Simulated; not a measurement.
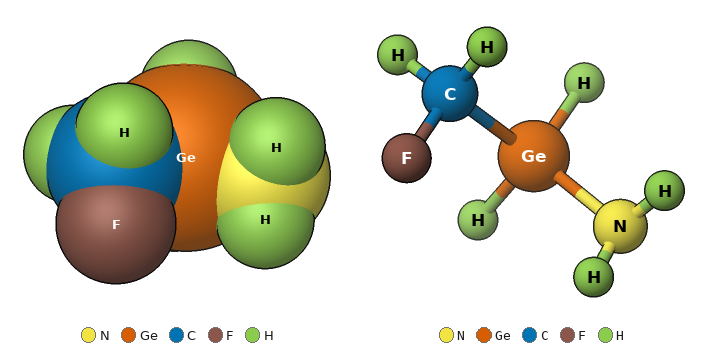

Both panels show the same species.

Computed geometry: PBE0-D4/def2-TZVP optimisation.

What is the molecular formula?

CH6FGeN, 10 atoms: 1 carbon, 6 hydrogen, 1 fluorine, 1 germanium and 1 nitrogen.

Which point group does it belong to?

C1.

Name some functional groups or characteristic bonds that it holds.

Among them: C–F bond.

Count the bonded pairs by element.

2 N–H, 2 Ge–H, 2 C–H, 1 Ge–N, 1 C–Ge, 1 C–F.

More results for the same structure follow; atom numbers are the same in all pictures, views and colours differ.

Shape

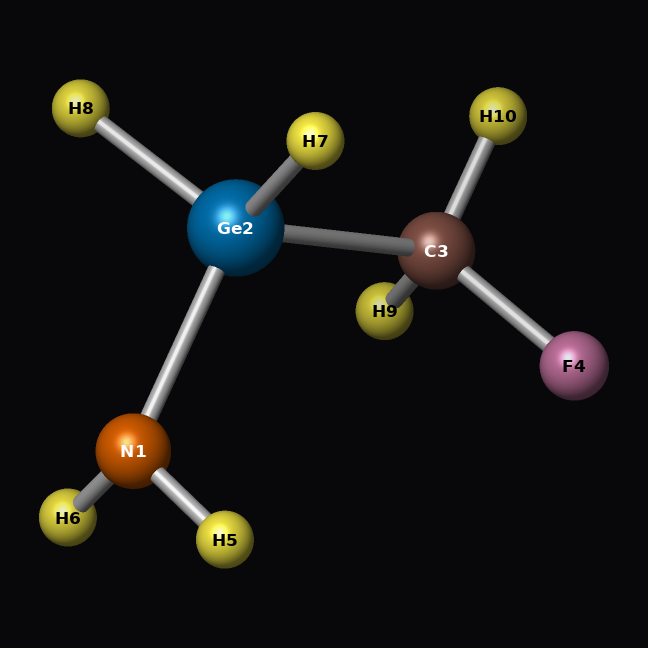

The atoms are numbered.

What is the geometry at N1?

N1 has 3 neighbours (Ge2 at 1.84, H5 at 1.01, H6 at 1.01 Å); the arrangement is trigonal pyramidal.

Describe the coordination of atom 3.

C3 has 4 neighbours (Ge2 at 1.98, F4 at 1.39, H9 at 1.09, H10 at 1.09 Å); the arrangement is tetrahedral.

How are the neighbours of atom 2 arranged?

Ge2 has 4 neighbours (N1 at 1.84, C3 at 1.98, H7 at 1.54, H8 at 1.54 Å); the arrangement is tetrahedral.

What is the dihedral angle N1–Ge2–C3–F4?

58° in size, that is gauche.

Vibrations

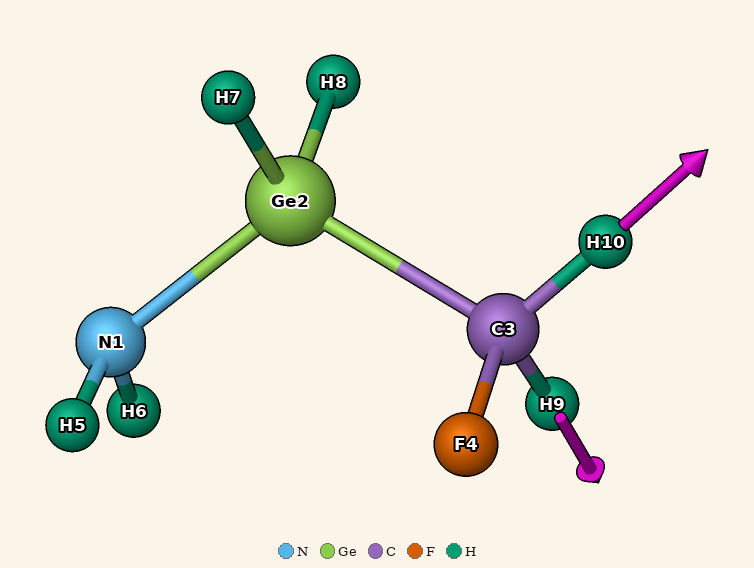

The arrows show one normal mode. Harmonic vibrations computed with RKS PBE0-D4/def2-TZVP at a stationary point of the same level.

What kind of motion is it?

Mostly in-phase stretching of 2 C–H bonds.

At what wavenumber does it lie?

3044 cm⁻¹; it is mode 21 of 24 counted from the lowest.

Levels of theory compared

Program: an electronic-structure code.

At this fixed geometry, give HOMO energy (eV), dipole (D), HOMO–LUMO gap (eV) at these levels: B3LYP-D4/def2-TZVPP; PBE-D4/def2-TZVPP; r2SCAN-D4/def2-TZVPP; ωB97M-V/def2-TZVPP.

```json
{"level": "B3LYP-D4/def2-TZVPP", "HOMO energy (eV)": "−7.01", "dipole (D)": "1.39", "HOMO–LUMO gap (eV)": "7.18"}
{"level": "PBE-D4/def2-TZVPP", "HOMO energy (eV)": "−5.81", "dipole (D)": "1.29", "HOMO–LUMO gap (eV)": "5.44"}
{"level": "r2SCAN-D4/def2-TZVPP", "HOMO energy (eV)": "−6.12", "dipole (D)": "1.35", "HOMO–LUMO gap (eV)": "6.22"}
{"level": "ωB97M-V/def2-TZVPP", "HOMO energy (eV)": "−9.56", "dipole (D)": "1.39", "HOMO–LUMO gap (eV)": "11.61"}
```

Charges

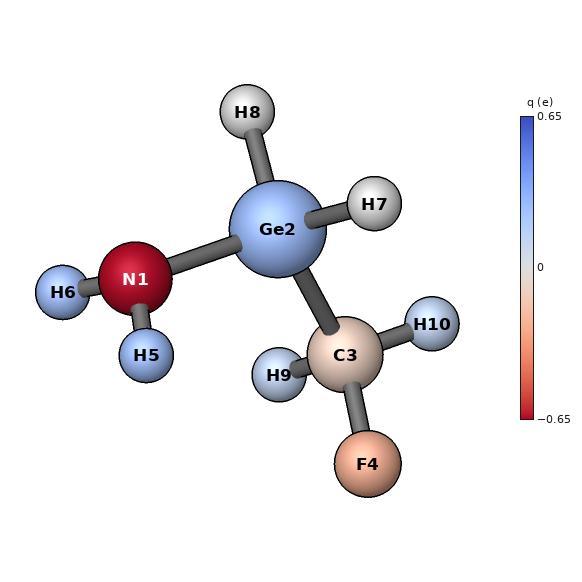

Atoms are coloured by their Mulliken charges. Method: RKS PBE0-D4/def2-TZVP.

Give the Mulliken charges atom by atom.

```csv
atom,value (e)
N1,−0.64
Ge2,0.26
C3,−0.09
F4,−0.23
H5,0.24
H6,0.23
H7,0.00
H8,0.00
H9,0.11
H10,0.12
```

Mulliken values depend strongly on the basis set and can even reverse the polarity of a bond.

Wall times with 10 atoms in the input: PBE-D4/def2-TZVPP single point, 1.9 s; B3LYP-D4/def2-TZVPP single point, 3.7 s; r2SCAN-D4/def2-TZVPP single point, 3.8 s; wB97M-V/def2-TZVPP single point, 9.5 s; PBE0-D4/def2-TZVP relaxation, 19 s; PBE0-D4/def2-TZVP vibrational analysis, 1.9 min. They ran on 4 threads of Arm Neoverse V1. Each time covers all that its run computed. The hosts were shared, so the times are rough. The program was a development build.
